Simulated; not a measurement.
**CH4Cl2OSi (SMILES C[Si](O)(Cl)Cl): density, localisation and related maps**

```xyz
9

C    -1.2180    0.3724    0.0734
Si    0.5146   -0.1541   -0.2367
O     1.2405   -0.4222    1.1934
Cl    0.5699   -1.8563   -1.3804
Cl    1.5401    1.2808   -1.2845
H    -1.7341    0.5615   -0.8690
H    -1.2280    1.2869    0.6701
H    -1.7528   -0.4092    0.6171
H     2.1564   -0.7062    1.1995
```

Geometry: PBE0-D4/def2-TZVP.

Theory: RKS PBE0-D4/def2-TZVPP.

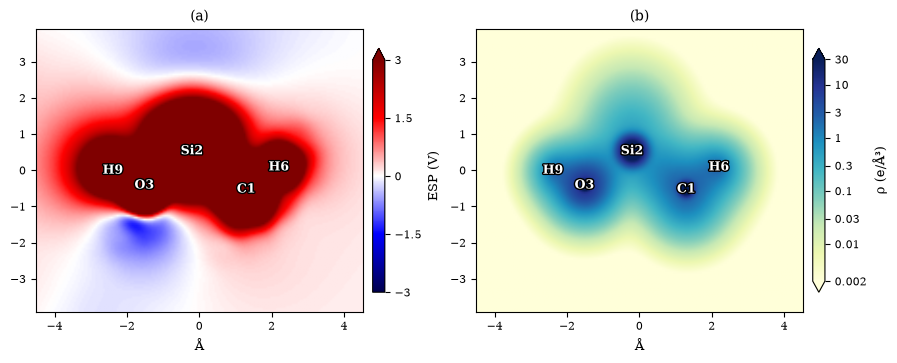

Figure 1. (a) electrostatic potential; (b) total electron density on the plane of atoms Si2, O3 and H9.

**What does the map show?**

- The plane passes through C, Si, O and H nuclei.
- Si–O (1.63 Å): the density is about 1.2 e/Å³ at the midpoint.
- C–Si (1.84 Å): ρ is about 1 e/Å³ halfway.
- O–H (0.96 Å): the density is about 3.8 e/Å³ at the midpoint.
- C–H (1.09 Å): the density is about 2 e/Å³ at the midpoint.
- In this plane, outside the dense part of the molecule, the potential is most negative (−1.4 V) near O3.

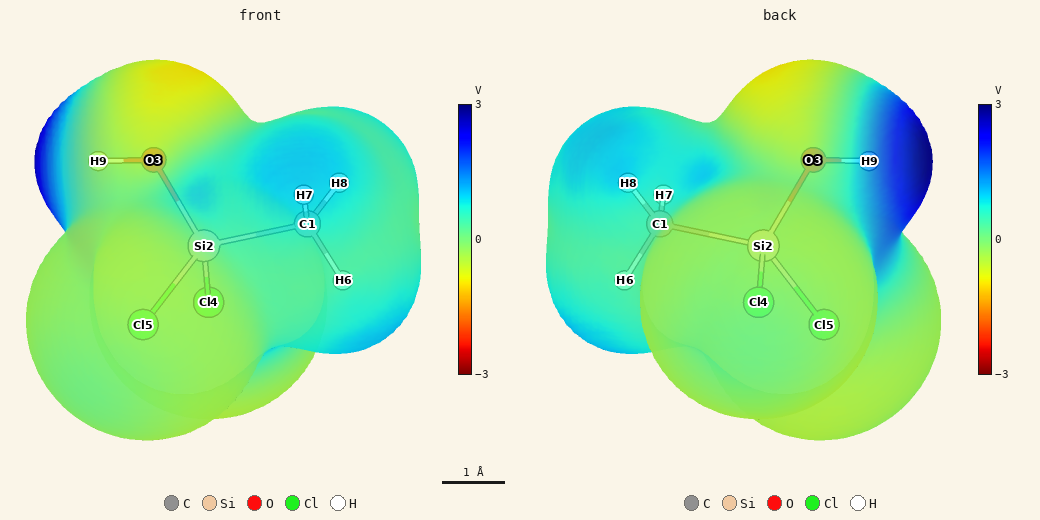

Figure 2. The molecular electrostatic potential painted on the density surface at 0.002 e/bohr³, seen from the front and from behind; red is negative and blue positive.

**Where is the surface potential most negative and most positive?**

The most negative region (about −0.9 V) lies over O3, the most positive (about +2.9 V) over H9.

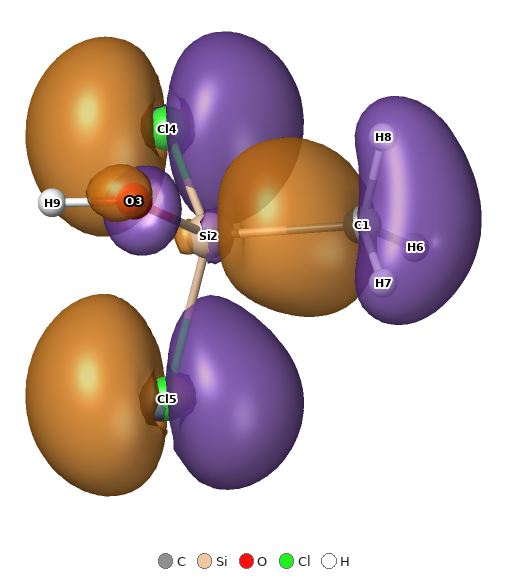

Figure 3. The HOMO−1 at ±0.08 Å⁻³ᐟ² (orange and purple are the two phases), seen from one side.

**What is the character of this orbital?**

Its weight (Hirshfeld) is mainly on Cl4 (about 30 %), Cl5 (about 30 %), C1 (about 20 %) and Si2 (about 10 %). Its energy is −9.22 eV.

The PBE0-D4/def2-TZVPP single point behind this (9 atoms in its input) needed 3.4 s of wall time on 4 threads of Arm Neoverse V1. Command: `dft run in.yaml --threads 4 --pin off --events-out ev --progress --plain --max-ram 10444MiB`. The host was shared with other jobs. The program was a development build.
